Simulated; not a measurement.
# WS2 (layered bulk) (P6_3/mmc): band gap by G0W0 on HSE06

How far does one-shot GW move the HSE06 gap of WS2 (layered bulk) (P6_3/mmc)?

Main program and level: unnamed code; HSE06, then G0W0 on it, plane waves, PAW.

### Step 1. The starting structure

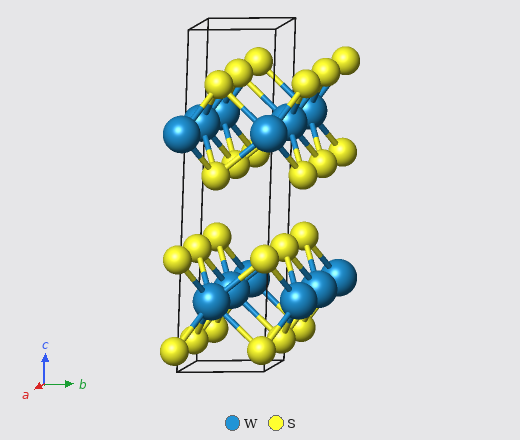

The starting structure, seen slightly off an axis (tungsten blue, sulfur yellow). 3×2×1 cells are drawn.

The structure was relaxed with PBEsol-D3(BJ). The runs that relaxed it are not among those shown. Spin-orbit coupling is left out unless a step names it.

The logs state that the PAW files were generated under PBE.

### Step 2. HSE06 levels on the mesh and at listed points

HSE06 mixes in a quarter of exact exchange at short range.

This step: DFT, HSE06, plane waves, PAW; PAW set soft_1.

input.yaml

```yaml
crystal:
  lattice:
    - [3.1149875803, 0.0, 0.0]
    - [-1.5574937902, 2.697658377, 0.0]
    - [0.0, 0.0, 11.7767699793]
  atoms:
    - { symbol: W, position: [0.3333333333, 0.6666666667, 0.25] }
    - { symbol: S, position: [0.6666666667, 0.3333333333, 0.3835053407] }
    - { symbol: S, position: [0.6666666667, 0.3333333333, 0.1164946593] }
    - { symbol: W, position: [0.6666666667, 0.3333333333, 0.75] }
    - { symbol: S, position: [0.3333333333, 0.6666666667, 0.8835053407] }
    - { symbol: S, position: [0.3333333333, 0.6666666667, 0.6164946593] }
kpoints:
  mp_grid: { grid: [6, 6, 2] }
  band_path:
    path:
      - [0.0, 0.0, 0.0]
      - [0.5, 0.0, 0.0]
      - [0.33333333, 0.33333333, 0.0]
      - [0.0, 0.0, 0.5]
      - [0.5, 0.0, 0.5]
      - [0.33333333, 0.33333333, 0.5]
      - [0.1666666667, 0.1666666667, 0.0]
    npoints: 1
hamiltonian:
  xc: hse06
  pseudopotentials: { kind: paw, paw: { folder: soft_1 } }
scf:
  occupations: { method: fixed }
  n_extra_bands: 6
output:
  eigenvalues: true
```

Run with:

```console
dft run input.yaml --threads 3 --pin off --max-ram 92160MiB --backend cuda --events-out ev --progress --plain --runs-dir out --devices 1 --max-vram 13GiB
```

Numbers of over 12 decimals in the logs are rounded to 6 here.

The log of the run:

```text
scf.n_extra_bands = 6 over 26 filled bands (N_el = 52.0): the run solves 32 bands
GPUs: using 1 of 1 available (devices: 1).
Engine: dft, x86_64-unknown-linux-gnu
Pseudopotentials: kind: paw
Pseudopotential: W, paw, valence charge 14, recommended cutoff 420 eV (normal), soft_1/W.paw
Pseudopotential: S, paw, valence charge 6, recommended cutoff 420 eV (normal), soft_1/S.paw
Functional definition: HSE06
  parameter a = 0.25
  parameter omega = 0.11/bohr
  exchange = pbe_x - a*pbe_x_sr(omega) + a*exact_x_sr(omega)
  correlation = pbe_c
davidson cushion auto → on  (no smearing: the cushion is to keep the highest requested band from converging to the state above it; pin scf.eigensolver.cushion to override)
device memory: the entry about to start is reckoned to put 1.0 GiB on a device that reports 47.8 GiB free (of which the cap on the GPU budget leaves the run 13.0 GiB)
GPU FFT provider: cuFFT
GPU libraries: cuBLAS 13.8.2, cuFFT 12.4.0, cuSOLVER 12.3.4
Crystal: 6 atoms, lattice volume = 98.962 Å³
Basis set: ecut = 420 eV, 1923 PW (Γ)
Bands: 32, of which v1, the nominal top of the filled ones, is band 26 counted from 1 (25 counted from 0)
Symmetry: 24 space group operations
Space group: P63/mmc (ITA 194), of the structure as read, at distance tolerance 4.6e-5 Å
k-points: 14 of 72
Non-local potential: W, projectors of the file, l = 0: 3, l = 1: 2, l = 2: 2, l = 3: 1
Non-local potential: S, projectors of the file, l = 0: 2, l = 1: 2, l = 2: 1
PAW form: soft (Blöchl's): semilocal exchange-correlation on the pseudo side does not see the compensation charge
PAW frozen core: W, regenerated for the run's functional, and the local potential with it (the file was generated under x = pbe(κ = 0.804, μ = 0.219515), c = pbe(β = 0.066725))
PAW frozen core: S, regenerated for the run's functional, and the local potential with it (the file was generated under x = pbe(κ = 0.804, μ = 0.219515), c = pbe(β = 0.066725))
PAW one-centre angular grid: W, 590 points (default); XC on 64 Gauss nodes
PAW one-centre angular grid: S, 110 points (default); XC on 64 Gauss nodes
Initial density: superposition of atomic densities (chi_scale 0.1, normalization cell, long waves kept (reshape's long-wave potential 0.02 eV rms))
Initial wavefunctions: pseudopotential atomic-orbital guess
GPU buffer pool allocated for 46080 grid points (all kernels)
GPU transforms: local potential and band sums: pruned to the plane-wave sphere, on 24×24×80
Functional: x = pbe(κ = 0.804, μ = 0.219515), c = pbe(β = 0.066725), warm-up for x = pbe(κ = 0.804, μ = 0.219515) + 0.25 (exact − pbe) at short range (hse, ω = 0.207870 Å⁻¹), c = pbe(β = 0.066725); HSE06 as pw.x's `hse` composes it (authors' and Libxc's form: `xc: wpbeh`)
SCF iter   1: F=—  HF=-24385.477567 eV  |F-HF|=—  |Δ(HF+E_count)|=         —  Δρ=4.41e-2  dr2=3.09e0  ethr=1.00e-1  ⟨swp⟩=3.9  Hψ=1372  notcnv=0
preconditioner: auto → none  [insulator: Δε(μ)=0.637 eV  Ē_g=8.816 eV  n_scr=26 (ndim 8)  ℏωp=22.4 eV  f_vac=0.000]
SCF iter   2: F=—  HF=-24385.026031 eV  |F-HF|=—  |Δ(HF+E_count)|=   4.52e-1  Δρ=2.86e-2  dr2=2.28e0  ethr=5.93e-3  ⟨swp⟩=4.0  Hψ=1301  notcnv=0
SCF iter   3: F=—  HF=-24384.845817 eV  |F-HF|=—  |Δ(HF+E_count)|=   1.80e-1  Δρ=2.07e-2  dr2=1.20e0  ethr=4.38e-3  ⟨swp⟩=3.5  Hψ=1178  notcnv=0
SCF iter   4: F=—  HF=-24384.682029 eV  |F-HF|=—  |Δ(HF+E_count)|=   1.64e-1  Δρ=9.59e-3  dr2=1.83e-1  ethr=2.30e-3  ⟨swp⟩=2.0  Hψ=994  notcnv=0
iter 5 solved again at ethr=1.15e-5 eV; its pass at ethr=3.52e-4 eV (dr2=5.99e-3 eV) is discarded
SCF iter   5: F=—  HF=-24384.656901 eV  |F-HF|=—  |Δ(HF+E_count)|=   2.51e-2  Δρ=2.14e-3  dr2=5.87e-3  ethr=1.15e-5  ⟨swp⟩=3.2  Hψ=2167  notcnv=0
SCF iter   6: F=—  HF=-24384.656167 eV  |F-HF|=—  |Δ(HF+E_count)|=   7.35e-4  Δρ=3.60e-4  dr2=1.44e-4  ethr=1.13e-5  ⟨swp⟩=2.6  Hψ=1009  notcnv=0
SCF iter   7: F=-24384.656179 eV  HF=-24384.656181 eV  |F-HF|=2.82e-6  |Δ(HF+E_count)|=   1.48e-5  Δρ=6.87e-5  dr2=4.74e-6  ethr=2.78e-7  ⟨swp⟩=4.0  Hψ=1313  notcnv=0
SCF 1 stopped early in 7 iterations: F = -24384.656179 eV  dr2 = 4.74e-6
  greatest PAW one-centre occupation: 0.999 electrons in one spin orbital (limit 2), on the W atom at site 0 (counted from 0), in its partial waves of l = 0
device memory: the entry about to start is reckoned to put 1.6 GiB (of the 1.7 GiB reckoned in all, the device holds 0.1 GiB already) on a device that reports 47.6 GiB free (of which the cap on the GPU budget leaves the run 12.9 GiB)
GPU FFT provider: cuFFT
GPU libraries: cuBLAS 13.8.2, cuFFT 12.4.0, cuSOLVER 12.3.4
Initial density: handed on by an earlier stage of this run
Initial wavefunctions: those handed on with the density
GPU buffer pool allocated for 46080 grid points (all kernels)
GPU transforms: local potential and band sums: pruned to the plane-wave sphere, on 24×24×80
Functional: x = pbe(κ = 0.804, μ = 0.219515) + 0.25 (exact − pbe) at short range (hse, ω = 0.207870 Å⁻¹), c = pbe(β = 0.066725); HSE06 as pw.x's `hse` composes it (authors' and Libxc's form: `xc: wpbeh`)
Exchange kernel: α = 0.2500, screened, ω = 0.2079 Å⁻¹, Wigner–Seitz truncation, v(0) = 1043.8546 eV·Å³, q-mesh 6×6×2, nearest image of the exchange supercell L = 18.69 Å, pair-density grid 15×15×50, without the augmentation charges, whose exchange is taken in its separable form by FFT convolution over the k-point mesh (sized by the pseudopotential files, 20×20×80 at the most), smooth part of the exact exchange by density-matrix convolution in up to 2.80 GiB of GPU memory as planned if the GPU has room (build and FFT work areas not counted)
Frozen-core exchange: fock
SCF iter   1: F=—  HF=-24388.725337 eV  |F-HF|=—  |Δ(HF+E_count)|=         —  Δρ=6.91e-3  dr2=7.73e-2  ethr=9.12e-8  ⟨swp⟩=7.6  Hψ=2693  notcnv=0
preconditioner: auto → none  [insulator: Δε(μ)=1.159 eV  Ē_g=10.126 eV  n_scr=26 (ndim 8)  ℏωp=22.4 eV  f_vac=0.004]
SCF iter   2: F=—  HF=-24388.704155 eV  |F-HF|=—  |Δ(HF+E_count)|=   2.12e-2  Δρ=1.32e-3  dr2=2.84e-3  ethr=9.12e-8  ⟨swp⟩=6.2  Hψ=2253  notcnv=0
SCF iter   3: F=—  HF=-24388.716553 eV  |F-HF|=—  |Δ(HF+E_count)|=   1.24e-2  Δρ=8.99e-4  dr2=8.17e-4  ethr=9.12e-8  ⟨swp⟩=5.1  Hψ=1990  notcnv=0
SCF iter   4: F=—  HF=-24388.716307 eV  |F-HF|=—  |Δ(HF+E_count)|=   2.46e-4  Δρ=1.24e-4  dr2=4.48e-5  ethr=9.12e-8  ⟨swp⟩=4.0  Hψ=1577  notcnv=0
SCF iter   5: F=-24388.716730 eV  HF=-24388.716738 eV  |F-HF|=7.68e-6  |Δ(HF+E_count)|=   4.31e-4  Δρ=1.46e-4  dr2=1.40e-5  ethr=1.25e-8  ⟨swp⟩=4.1  Hψ=1753  notcnv=0
SCF 2 stopped early in 5 iterations: F = -24388.716730 eV  dr2 = 1.40e-5
  greatest PAW one-centre occupation: 1.000 electrons in one spin orbital (limit 2), on the W atom at site 3 (counted from 0), in its partial waves of l = 0
hybrid outer 1: dexx = +1.609e-2 eV, tail = 6.04e-5 eV
GPU FFT provider: cuFFT
GPU libraries: cuBLAS 13.8.2, cuFFT 12.4.0, cuSOLVER 12.3.4
GPU buffer pool allocated for 46080 grid points (all kernels)
GPU transforms: local potential and band sums: pruned to the plane-wave sphere, on 24×24×80
Exchange kernel: α = 0.2500, screened, ω = 0.2079 Å⁻¹, Wigner–Seitz truncation, v(0) = 1043.8546 eV·Å³, q-mesh 6×6×2, nearest image of the exchange supercell L = 18.69 Å, pair-density grid 15×15×50, without the augmentation charges, whose exchange is taken in its separable form by FFT convolution over the k-point mesh (sized by the pseudopotential files, 20×20×80 at the most), smooth part of the exact exchange by density-matrix convolution in up to 2.80 GiB of GPU memory as planned if the GPU has room (build and FFT work areas not counted)
Frozen-core exchange: fock
SCF iter   1: F=—  HF=-24388.716845 eV  |F-HF|=—  |Δ(HF+E_count)|=         —  Δρ=6.08e-5  dr2=1.87e-6  ethr=5.81e-7  ⟨swp⟩=3.0  Hψ=1024  notcnv=0
preconditioner: auto → none  [insulator: Δε(μ)=1.201 eV  Ē_g=10.075 eV  n_scr=26 (ndim 8)  ℏωp=22.4 eV  f_vac=0.004]
SCF iter   2: F=—  HF=-24388.716845 eV  |F-HF|=—  |Δ(HF+E_count)|=   4.89e-7  Δρ=2.79e-5  dr2=5.74e-7  ethr=3.30e-9  ⟨swp⟩=3.5  Hψ=1317  notcnv=0
iter 3 solved again at ethr=4.11e-11 eV; its pass at ethr=8.02e-10 eV (dr2=2.14e-8 eV) is discarded
SCF iter   3: F=—  HF=-24388.716845 eV  |F-HF|=—  |Δ(HF+E_count)|=   1.43e-7  Δρ=5.25e-6  dr2=1.77e-7  ethr=4.11e-11  ⟨swp⟩=2.5  Hψ=2241  notcnv=0
SCF iter   4: F=-24388.716846 eV  HF=-24388.716846 eV  |F-HF|=2.71e-8  |Δ(HF+E_count)|=   9.21e-7  Δρ=5.19e-6  dr2=4.29e-8  ethr=4.11e-11  ⟨swp⟩=4.8  Hψ=1704  notcnv=0
SCF 3 converged in 4 iterations: F = -24388.716846 eV  dr2 = 4.29e-8
hybrid outer 2: dexx = +1.414e-6 eV, tail = 1.01e-7 eV, Δε = 1.56e-3 eV (about 8.77e-5 eV left of the loop's levels)
device memory: the entry about to start is reckoned to put 0.6 GiB on a device that reports 49.2 GiB free (of which the cap on the GPU budget leaves the run 13.0 GiB)
NSCF: frozen V_eff on 7 k-points
hybrid SCF converged: 2 outer / 9 inner (+7 warm-up), last move |dexx| = 1.41e-6 eV, tail = 1.01e-7 eV
Stability not checked: this state was not tested for a lower state beside it, because the functional holds exact exchange (a hybrid, or Hartree-Fock), whose exchange loop this test does not read (fock_operator; see scf.lower_state_search)
Free energy (F): -24388.716846 eV
Frozen-core exchange: fock
Harris-Foulkes:  -24388.716846 eV  (|F-HF|=2.71e-8)
Internal energy: -24388.716846 eV  (E = F + TS)
E sigma→0 (E₀):  -24388.716846 eV
Fermi energy:    12.783999 eV
--- Per-component energies (eV) ---
  E_band       = -401.440933
  E_kinetic    = 1271.138589
  E_local      = -3010.604292  (includes V_loc(G=0)·N_el)
  E_nonlocal   = 90.350960
  E_hartree    = 1246.236152
  E_xc         = -714.887267
  E_vxc        = -637.521795  (∫ρ·V_xc dr)
  E_exx        = -127.227026  (= α·E_x^exact, valence–valence)
  E_paw        = -19643.635096  (= ΣΔE_a)
  E_vpaw       = -352.830628  (= ΣTr[D̂ρ^β])
  E_aug_tail   = 0.000304  (compensation charges beyond the density's cutoff)
  E_ewald      = -3493.869098
  E_core_change = -6.220072  (= ΣΔE_core)
  E_smearing   = -0.000000  (= −TS)
  E_closure    = -0.000000  (closes the sum)
  Σ components = -24388.716846   (vs F -24388.716846, Δ=-3.64e-12)
--- Band table (eV; the first three rows and the last of 14) ---
  k-point 0: bands = [... 22 lower, 10.2327, 11.0743, 11.2069, 12.7840, 15.6008, 15.6008, 15.6940, 15.6940, ... 2 higher]
  k-point 1: bands = [... 22 lower, 10.1740, 10.1740, 12.4105, 12.4105, 15.6480, 15.6480, 15.6480, 15.6480, ... 2 higher]
  k-point 2: bands = [... 22 lower, 9.9411, 11.0362, 11.0810, 11.6338, 14.8277, 15.1786, 15.5640, 15.6165, ... 2 higher]
  k-point 13: bands = [... 22 lower, 8.9168, 8.9168, 11.8793, 11.8793, 14.5356, 14.5356, 15.8103, 15.8103, ... 2 higher]
```

Run time: 16 s. Hardware: 1 × NVIDIA H100 80GB HBM3 (shared by 6 runs) with 3 threads of AMD EPYC 7R13 (Zen 3), shared host; peak memory 1.3 GiB.

In the SCF lines HF is the Harris–Foulkes energy and dr2 the Hartree energy of the density residual, in eV; the loop may stop once dr2 is under the threshold and the program's other checks hold. Hψ counts applications of the Hamiltonian.

Numbers from this step:

```
gap                     : 1.201 eV
valence top at          : Γ
conduction bottom at    : k = (0.167, 0.167, 0.000)
least direct gap        : 2.447 eV
exact-exchange fraction : 0.25
```

Over mesh and listed points the gap is 1.201 eV, from k = Γ to k = (0.167, 0.167, 0.000). The least direct gap found is 2.447 eV, at k = (0.333, 0.333, 0.000).

[end of part 1 of 2]

[Paths, hosts, dates, memory and timing lines, banners, echoed tables and standing remarks are left out of the program output.]

[Logs are printed without paths, hosts, clocks, repeated set-up lines and the standing remarks that a program may print on its own settings, such as how far it seeks lower states.]

[Runs of the session that timed out or met a known fault of the program may be left out.]

[Cells called generated may have been cut or substituted from an entry of the Crystallography Open Database or the Materials Project.]

[Hosts, paths, dates, database ids (printed as entryN), source tags and the programs' standing remarks are cut or masked in the printed files.]

[Where an RPA ε∞ is given, it is that of the G0W0 mesh and is not shown converged in it. Names of k-points follow the symmetry that the program found, which can be lower than the space group named. Band edges on a path are those of the sampled points; other points can move an edge, and change direct to indirect where valleys lie close.]

[Hybrid gaps are those of their k-mesh and are not shown converged in it.]
